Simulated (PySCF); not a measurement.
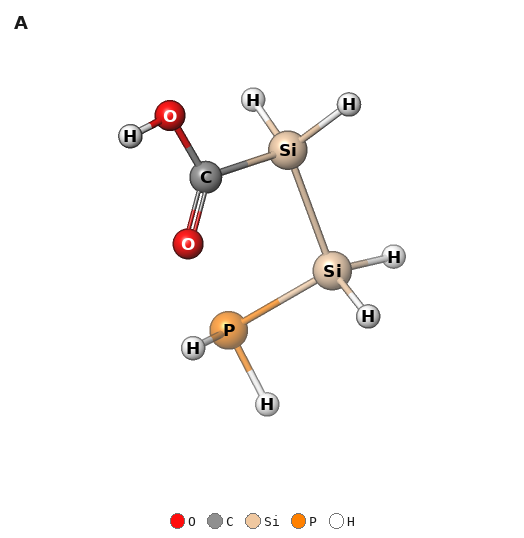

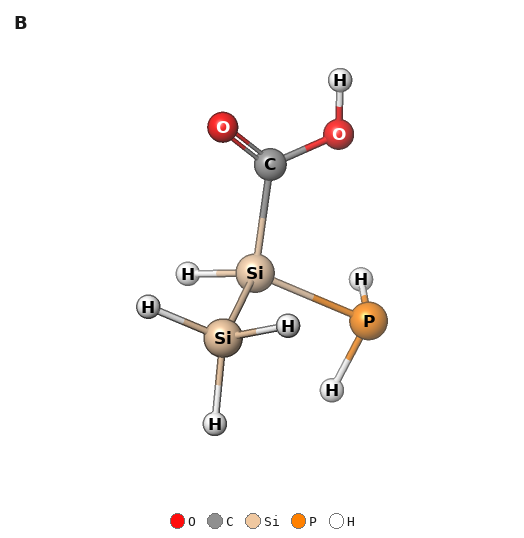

Distant atoms are faded towards the background colour. The geometry was computed by an optimisation with PBE0-D3(BJ)/def2-SVP. No frequency run is at hand to confirm it as a minimum.

### How are A and B related: the same structure turned, mirror images, conformers, diastereomers or constitutional isomers?

They are constitutional isomers of CH7O2PSi2: A is O=C(O)[SiH2][SiH2]P, B is O=C(O)[Si@H]([SiH3])P

Of two timed runs behind this (PBE0-D3(BJ)/def2-SVP geometry optimisation; inputs of 13 atoms), the shorter took 89 s of wall time and the longer 2.1 min, on one thread of Arm Neoverse V2. The hosts were shared with other jobs.
